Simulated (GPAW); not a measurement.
# SnI2 (1T monolayer): G0W0 on several meshes in GPAW

Wanted: mesh dependence and cost of G0W0 for SnI2 (1T monolayer).

Calculated with GPAW 26.7.0; LDA and many-body steps on it, plane waves.

## Step 1: The structure

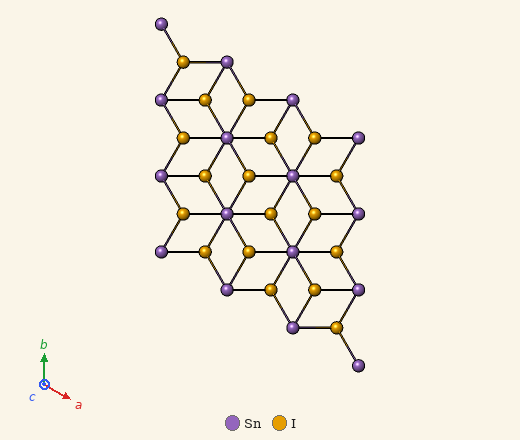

The starting structure, seen from above (tin purple, iodine orange). 3×3×1 cells are drawn. Some periodic images of atoms are drawn too.

The cell holds 3 atoms: 1 Sn and 2 I. Cell: a = 4.389 Å, b = 4.389 Å, c = 14.400 Å, α = 90.0°, β = 90.0°, γ = 120.0°. Vacuum lies along c.

Coordinates:

```
Sn I
1.0
     4.38936    0.00000    0.00000
    -2.19468    3.80130    0.00000
     0.00000    0.00000   14.40000
Sn I
1 2
Cartesian
  0.0000 0.0000 7.2000
  0.0000 2.5342 9.0333
  2.1947 1.2671 5.3667
```

The structure was relaxed with LDA. The runs that relaxed it are not among those shown. Spin-orbit coupling is left out unless a step names it.

## Step 2: Empty states on the mesh, 9×9×1 mesh, 555 bands

This step: GPAW 26.7.0; DFT, LDA, plane waves, PAW.

The sums over transitions need many empty states on a uniform mesh; this step solves for them.

run.py

```python
import json
import numpy as np
from gpaw.mpi import world
from gpaw import GPAW

calc = GPAW('gs.gpw').fixed_density(kpts={'size': (9, 9, 1), 'gamma': True},
    parallel={'domain': 1, 'band': 1},
    txt='nscf.txt')
calc.diagonalize_full_hamiltonian(nbands=555)
calc.write('full.gpw', mode='all')
res = {}
kpts = calc.get_ibz_k_points()
res['kpts'] = kpts
res['eigenvalues'] = [calc.get_eigenvalues(kpt=k) for k in range(len(kpts))]
res['n_electrons'] = calc.get_number_of_electrons()

if world.rank == 0:
    with open('result.json', 'w') as f:
        json.dump(res, f, default=lambda x: x.tolist())
```

The run is started by

```
$ mpirun -n 12 gpaw python run.py
```

Numbers of over 12 decimals in the logs are rounded to 6 here.

What it wrote:

```text
Diagonalizing LCAO Hamiltonian
Converting LCAO to pw mode
convergence criteria:
- Maximum integral of absolute [eigenst]ate change: 4e-08 eV^2 / valence electron
maximum number of iterations: 100

SCF iterations
|iter     |     time |      energy | eigst |  dens |
|iter:   1|  |             | +1.04 |       |
|iter:   2|  |             | -0.46 |       |
|iter:   3|  |             | -1.74 |       |
[...]
|iter:   7|  |             | -5.97 |       |
|iter:   8|  |             | -6.98 |       |
|iter:   9|  |             | -7.73c|       |
SCF steps: 9
  __  _  _
 | _ |_)|_||  |
 |__||  | ||/\| - 26.7.0

Input parameters:
  mode=PW(ecut=450.000000),
  convergence={'density': 1e-06, 'bands': -3},
  gpts=array([24, 24, 72]),
  kpts=MonkhorstPack(size=(9, 9, 1), gamma=True),
  maxiter=100,
  nbands=21,
  occupations=Occupations(name='fermi-dirac', width=0.001, fixmagmom=False),
  parallel={'domain': 1, 'band': 1},
  xc=XC(name='LDA')
Matrix size: 5203x5203
# Writing to full.gpw (mode='all')
  [... matrices ...]

timing:  # [seconds]
  Total: 161.114  # ━━━━━━━━━━━━━━━━━━━━━━━━━━━━━━━━━━━━━━━━━━━━━━━━━━━━━━━━━
```

Run time: 2.8 min. Hardware: 12 MPI ranks of Arm Neoverse V2, shared host; peak memory 22 GiB; 29 min of CPU time.

This step gave:

```yaml
gap: 1.868 eV
k_of_the_valence_top: 0.2222, -0.1111, 0
k_of_the_conduction_bottom: 0, 0, 0
least_direct_gap: 2.321 eV
k_points_computed: 12
lowest_point_of_the_top_converged_band_above_the_valence_top: 97.7750 eV
```

On this mesh the gap is 1.868 eV.

## Step 3: 9×9×1

G0W0 replaces the xc potential by the self-energy, built once from these orbitals. Only a window of levels is corrected, while the sums run over the empty bands that the input names.

This step: G0W0 on LDA, plane waves, PAW.

run.py

```python
import json
import numpy as np
from gpaw.mpi import world
from gpaw.response.g0w0 import G0W0

gw = G0W0('full.gpw',
    filename='gw',
    kpts=[0, 2],
    bands=(12, 16),
    ecut=60,
    nbands=253,
    truncation='2D',
    integrate_gamma='sphere',
    q0_correction=True,
    frequencies={'type': 'nonlinear', 'domega0': 0.15, 'omega2': 15.0},
    eta=0.1,
    nblocksmax=True)
gw.calculate()
res = {mode: {k: v for k, v in r.items() if k != 'sigma_eskwn'}
       for mode, r in gw.all_results.items()}

if world.rank == 0:
    with open('result.json', 'w') as f:
        json.dump(res, f, default=lambda x: x.tolist())
```

The run is started by

```
$ mpirun -n 16 gpaw python run.py
```

What it wrote:

```text
Using integrator: PointIntegrator
NonLinearFrequencyDescriptor(from 0.000 to 79.704 eV, 167 points)
Nonperiodic BCs:  [False False  True]
Using integrator: PointIntegrator
NonLinearFrequencyDescriptor(from 0.000 to 79.704 eV, 167 points)
Nonperiodic BCs:  [False False  True]
Applying analytical 2D correction to W:
    Evaluating Gamma point contribution to W on a 15x15x1 grid
  ___  _ _ _
 |   || | | |
 | | || | | |
 |__ ||_____|
 |___|

BZ k-points: Symmetries present (total): 12

  [... matrices ...]
81 k-points: 9 x 9 x 1 Monkhorst-Pack grid
12 k-points in the irreducible part of the Brillouin zone
       k-points in crystal coordinates                weights
   0:     0.00000000    0.00000000    0.00000000          1/81
   1:     0.11111111    0.00000000    0.00000000          6/81
   2:     0.22222222   -0.11111111    0.00000000          6/81
   3:     0.22222222    0.00000000    0.00000000          6/81
   4:     0.33333333   -0.11111111    0.00000000         12/81
   5:     0.33333333    0.00000000    0.00000000          6/81
   6:     0.33333333    0.33333333    0.00000000          2/81
   7:     0.44444444   -0.22222222    0.00000000          6/81
   8:     0.44444444   -0.11111111    0.00000000         12/81
   9:     0.44444444    0.00000000    0.00000000          6/81
          ...
  11:     0.44444444    0.44444444    0.00000000          6/81

Distributing spins, k-points and bands (1 x 2 x 4) over 1 process
Number of blocks: 16

Quasi particle states:
k-points (IBZ indices): [0, 2]
Band range: (12, 16)
  [... matrices ...]
Computational parameters:
Plane wave cut-off: 60 eV
Number of bands: 253
Coulomb cutoff: 2D
Broadening: 0.1 eV

fxc modes: GW
Kernel: RPA
Using full-frequency real axis integration
Summing all q:

Calculating screened Coulomb potential
2D Coulomb truncation
NonLinearFrequencyDescriptor(from 0.000 to 79.704 eV, 167 points)
Removing empty qpoint cache files...

Calculating chi0 body with:
    Ground state adapter containing:
    Number of spins: 1
    Number of kpoints: 81
    Number of irreducible kpoints: 12
    Number of completely occupied states: 14
    Number of partially occupied states: 14
    Occupied states memory: 8.859375 M / cpu

    Linear response parametrization:
    q_c: [0.0, 0.0, 0.0]
    Number of frequency points: 167
    Planewave cutoff: 60.0
    Number of bands: 253
    Number of planewaves: 265
    Broadening (eta): 0.1
    comm.size: 16
    kncomm.size: 1
    blockcomm.size: 16

    Memory estimate of potentially large arrays:
        chi0_wGG: 11.184287 M / cpu
Integrating chi0 body.

Symmetries of q_c:
    Direct symmetries (Uq -> q): 12
    Indirect symmetries (TUq -> q): 0
In total 12 allowed symmetries.

  [... matrices ...]
12 groups of equivalent kpoints. 85.185185% reduction.

Integral kind: spectral function
Integrating chi0 head and wings.

Symmetries of q_c:
    Direct symmetries (Uq -> q): 12
    Indirect symmetries (TUq -> q): 0
In total 12 allowed symmetries.

  [... matrices ...]
12 groups of equivalent kpoints. 85.185185% reduction.

Integral kind: spectral function wings

Calculating chi0 body with:
    Ground state adapter containing:
    Number of spins: 1
    Number of kpoints: 81
    Number of irreducible kpoints: 12
    Number of completely occupied states: 14
    Number of partially occupied states: 14
    Occupied states memory: 8.859375 M / cpu

[... the further q-points ...]

Results:
f:      Occupation numbers
eps:     KS-eigenvalues [eV]
vxc:     KS vxc [eV]
exx:     Exact exchange [eV]
sigma:   Self-energies [eV]
dsigma:  Self-energy derivatives
Z:       Renormalization factors
qp:      QP-energies [eV]

k-point 0 (0): (0.000, 0.000, 0.000)                GW
band       f     eps     vxc     exx   sigma  dsigma       Z      qp
                                                                   GW
  12   1.000  -2.735 -15.016 -17.420   1.770  -0.353   0.739  -3.204
  13   1.000  -2.015 -14.618 -15.853   0.890  -0.323   0.756  -2.276
  14   0.000   0.306 -11.540  -7.501  -2.771  -0.277   0.783   1.298
  15   0.000   1.269 -12.690  -8.461  -2.868  -0.308   0.764   2.310

k-point 1 (2): (0.222, -0.111, 0.000)                GW
band       f     eps     vxc     exx   sigma  dsigma       Z      qp
                                                                   GW
  12   1.000  -2.938 -14.599 -17.083   1.808  -0.365   0.733  -3.433
  13   1.000  -1.563 -15.512 -16.759   0.955  -0.315   0.760  -1.785
  14   0.000   1.101 -12.490  -8.296  -2.836  -0.300   0.769   2.145
  15   0.000   1.274 -12.218  -8.119  -2.772  -0.298   0.770   2.296
```

It took 4.7 min on 16 MPI ranks; peak memory 7.3 GiB; 60 min of CPU time.

This step gave:

```
G0W0 gap on the points computed              : 3.083 eV
least direct G0W0 gap on the computed points : 3.574 eV
Z at the valence top                         : 0.7602
Z at the conduction bottom                   : 0.7828
starting gap on the mesh                     : 1.868 eV
k of the valence top                         : 0.2222, -0.1111, 0
k of the conduction bottom                   : 0, 0, 0
```

The gap on the mesh goes from 1.87 eV to 3.08 eV, a correction of +1.21 eV.

## Step 4: Empty states on the mesh, 6×6×1 mesh, 263 bands

This step: DFT, LDA, plane waves, PAW.

run.py

```python
import json
import numpy as np
from gpaw.mpi import world
from gpaw import GPAW

calc = GPAW('gs.gpw').fixed_density(kpts={'size': (6, 6, 1), 'gamma': True},
    nbands=306,
    convergence={'bands': 263},
    txt='nscf.txt')
calc.write('full.gpw', mode='all')
res = {}
kpts = calc.get_ibz_k_points()
res['kpts'] = kpts
res['eigenvalues'] = [calc.get_eigenvalues(kpt=k) for k in range(len(kpts))]
res['n_electrons'] = calc.get_number_of_electrons()

if world.rank == 0:
    with open('result.json', 'w') as f:
        json.dump(res, f, default=lambda x: x.tolist())
```

The run is started by

```
$ mpirun -n 16 gpaw python run.py
```

What it wrote:

```text
Diagonalizing LCAO Hamiltonian
Converting LCAO to pw mode
convergence criteria:
- Maximum integral of absolute [eigenst]ate change: 4e-08 eV^2 / valence electron
maximum number of iterations: 100

SCF iterations
|iter     |     time |      energy | eigst |  dens |
|iter:   1|  |             | +4.42 |       |
|iter:   2|  |             | +3.23 |       |
|iter:   3|  |             | +2.13 |       |
[...]
|iter:  17|  |             | -7.03 |       |
|iter:  18|  |             | -7.34 |       |
|iter:  19|  |             | -7.47c|       |
SCF steps: 19
  __  _  _
 | _ |_)|_||  |
 |__||  | ||/\| - 26.7.0

Input parameters:
  mode=PW(ecut=450.000000),
  convergence={'bands': 263},
  gpts=array([24, 24, 72]),
  kpts=MonkhorstPack(size=(6, 6, 1), gamma=True),
  maxiter=100,
  nbands=306,
  occupations=Occupations(name='fermi-dirac', width=0.001, fixmagmom=False),
  parallel={},
  xc=XC(name='LDA')
# Writing to full.gpw (mode='all')
  [... matrices ...]

timing:  # [seconds]
  Total: 0.134  # ━━━━━━━━━━━━━━━━━━━━━━━━━━━━━━━━━━━━━━━━━━━━━━━━━━━━━━━━━━━
```

Elapsed: 52 s, on 16 MPI ranks; peak memory 3 GiB.

Numbers from this step:

```
gap                                                           : 1.904 eV
k of the valence top                                          : 0.1667, 0, 0
k of the conduction bottom                                    : 0, 0, 0
least direct gap                                              : 2.321 eV
k points computed                                             : 7
lowest point of the top converged band, above the valence top : 58.9383 eV
```

On this mesh the gap is 1.904 eV.

## Step 5: 6×6×1

This step: G0W0 on LDA, plane waves, PAW.

run.py

```python
import json
import numpy as np
from gpaw.mpi import world
from gpaw.response.g0w0 import G0W0

gw = G0W0('full.gpw',
    filename='gw',
    kpts=[0, 1],
    bands=(12, 16),
    ecut=60,
    nbands=253,
    truncation='2D',
    integrate_gamma='sphere',
    q0_correction=True,
    frequencies={'type': 'nonlinear', 'domega0': 0.15, 'omega2': 15.0},
    eta=0.1,
    nblocksmax=True)
gw.calculate()
res = {mode: {k: v for k, v in r.items() if k != 'sigma_eskwn'}
       for mode, r in gw.all_results.items()}

if world.rank == 0:
    with open('result.json', 'w') as f:
        json.dump(res, f, default=lambda x: x.tolist())
```

The run is started by

```
$ mpirun -n 16 gpaw python run.py
```

What it wrote:

```text
Using integrator: PointIntegrator
NonLinearFrequencyDescriptor(from 0.000 to 79.704 eV, 167 points)
Nonperiodic BCs:  [False False  True]
Using integrator: PointIntegrator
NonLinearFrequencyDescriptor(from 0.000 to 79.704 eV, 167 points)
Nonperiodic BCs:  [False False  True]
Applying analytical 2D correction to W:
    Evaluating Gamma point contribution to W on a 21x21x1 grid
  ___  _ _ _
 |   || | | |
 | | || | | |
 |__ ||_____|
 |___|

BZ k-points: Symmetries present (total): 12

  [... matrices ...]
36 k-points: 6 x 6 x 1 Monkhorst-Pack grid + [1/12,1/12,0.000000]
7 k-points in the irreducible part of the Brillouin zone
       k-points in crystal coordinates                weights
   0:     0.00000000    0.00000000    0.00000000          1/36
   1:     0.16666667    0.00000000    0.00000000          6/36
   2:     0.33333333   -0.16666667    0.00000000          6/36
   3:     0.33333333    0.00000000    0.00000000          6/36
   4:     0.33333333    0.33333333    0.00000000          2/36
   5:     0.50000000    0.33333333    0.00000000         12/36
   6:     0.50000000    0.50000000    0.00000000          3/36

Distributing spins, k-points and bands (1 x 2 x 4) over 1 process
Number of blocks: 16

Quasi particle states:
k-points (IBZ indices): [0, 1]
Band range: (12, 16)
  [... matrices ...]
Computational parameters:
Plane wave cut-off: 60 eV
Number of bands: 253
Coulomb cutoff: 2D
Broadening: 0.1 eV

fxc modes: GW
Kernel: RPA
Using full-frequency real axis integration
Summing all q:

Calculating screened Coulomb potential
2D Coulomb truncation
NonLinearFrequencyDescriptor(from 0.000 to 79.704 eV, 167 points)
Removing empty qpoint cache files...

Calculating chi0 body with:
    Ground state adapter containing:
    Number of spins: 1
    Number of kpoints: 36
[...]
q_c: [1.3877787807814457e-17, 1.3877787807814457e-17, 0.0]
    Number of frequency points: 167
    Planewave cutoff: 60.0
    Number of bands: 253
    Number of planewaves: 265
    Broadening (eta): 0.1
    comm.size: 16
    kncomm.size: 1
    blockcomm.size: 16

    Memory estimate of potentially large arrays:
        chi0_wGG: 11.184287 M / cpu
Integrating chi0 body.

Symmetries of q_c:
    Direct symmetries (Uq -> q): 12
    Indirect symmetries (TUq -> q): 0
In total 12 allowed symmetries.

  [... matrices ...]
7 groups of equivalent kpoints. 80.555556% reduction.

Integral kind: spectral function
Integrating chi0 head and wings.

Symmetries of q_c:
    Direct symmetries (Uq -> q): 12
    Indirect symmetries (TUq -> q): 0
In total 12 allowed symmetries.

  [... matrices ...]
7 groups of equivalent kpoints. 80.555556% reduction.

Integral kind: spectral function wings

Calculating chi0 body with:
    Ground state adapter containing:
    Number of spins: 1
    Number of kpoints: 36
    Number of irreducible kpoints: 7
    Number of completely occupied states: 14
    Number of partially occupied states: 14
[... the further q-points ...]

Results:
f:      Occupation numbers
eps:     KS-eigenvalues [eV]
vxc:     KS vxc [eV]
exx:     Exact exchange [eV]
sigma:   Self-energies [eV]
dsigma:  Self-energy derivatives
Z:       Renormalization factors
qp:      QP-energies [eV]

k-point 0 (0): (0.000, 0.000, 0.000)                GW
band       f     eps     vxc     exx   sigma  dsigma       Z      qp
                                                                   GW
  12   1.000  -2.735 -15.016 -17.432   1.776  -0.355   0.738  -3.208
  13   1.000  -2.015 -14.618 -15.840   0.877  -0.318   0.759  -2.277
  14   0.000   0.306 -11.540  -7.481  -2.784  -0.283   0.780   1.299
[...]
k-point 1 (1): (0.167, 0.000, 0.000)                GW
band       f     eps     vxc     exx   sigma  dsigma       Z      qp
                                                                   GW
[...]
14   0.000   0.831 -11.883  -7.790  -2.791  -0.292   0.774   1.838
  15   0.000   1.486 -12.884  -8.642  -2.833  -0.309   0.764   2.563
```

It took 64 s on 16 MPI ranks; peak memory 6 GiB; 15 min of CPU time.

Numbers from this step:

| Quantity | Value |
| --- | --- |
| G0W0 gap on the points computed | 3.129 eV |
| least direct G0W0 gap on the computed points | 3.576 eV |
| Z at the valence top | 0.7620 |
| Z at the conduction bottom | 0.7796 |
| starting gap on the mesh | 1.904 eV |
| k of the valence top | 0.1667, 0, 0 |
| k of the conduction bottom | 0, 0, 0 |

Against G0W0 in GPAW (9×9×1 mesh, 253 bands, screening to 60 eV, full frequency, Hilbert transform), the gap moves by +0.045 eV.

## Step 6: The runs together

Times are wall times on 16 MPI ranks of Arm Neoverse V2, shared host, good to a factor of about two.

```
  run   mesh  bands  screening cutoff (eV)  DFT gap (eV)  gap on the mesh (eV)  direct (eV)     time
9×9×1  9×9×1    253                     60         1.868                 3.083        3.574  4.7 min
6×6×1  6×6×1    253                     60         1.904                 3.129        3.576     64 s
```

## Step 7: Outcome

```
9×9×1        : 3.083 eV
6×6×1        : 3.129 eV
known limits : not at the basis limit; no spin-orbit coupling
```

6×6×1: +0.045 eV against 9×9×1, +0.035 eV of it in the start. Bands and cutoff are finite, so the gap is not at the basis limit. The miss can reach some tenths of an eV and take either sign; the mesh is an error of its own. These stock PAW sets were not made for GW; the filled d or f shell of I lies in the frozen core, which bears on start and correction. In the G0W0 runs levels were corrected at 2 k points alone, so a gap called «on the mesh» is the least over those, and an edge elsewhere would be missed. The many-body steps are scalar-relativistic: spin-orbit coupling is not in them.

[Paths, hosts, dates, memory and timing lines, banners, echoed tables and standing remarks are left out of the program output.]

[Logs are printed without paths, hosts, clocks, repeated set-up lines and the standing remarks that a program may print on its own settings, such as how far it seeks lower states.]

[Runs of the session that timed out or met a known fault of the program may be left out.]

[Hosts, paths, dates, database ids (printed as entryN), source tags and the programs' standing remarks are cut or masked in the printed files.]
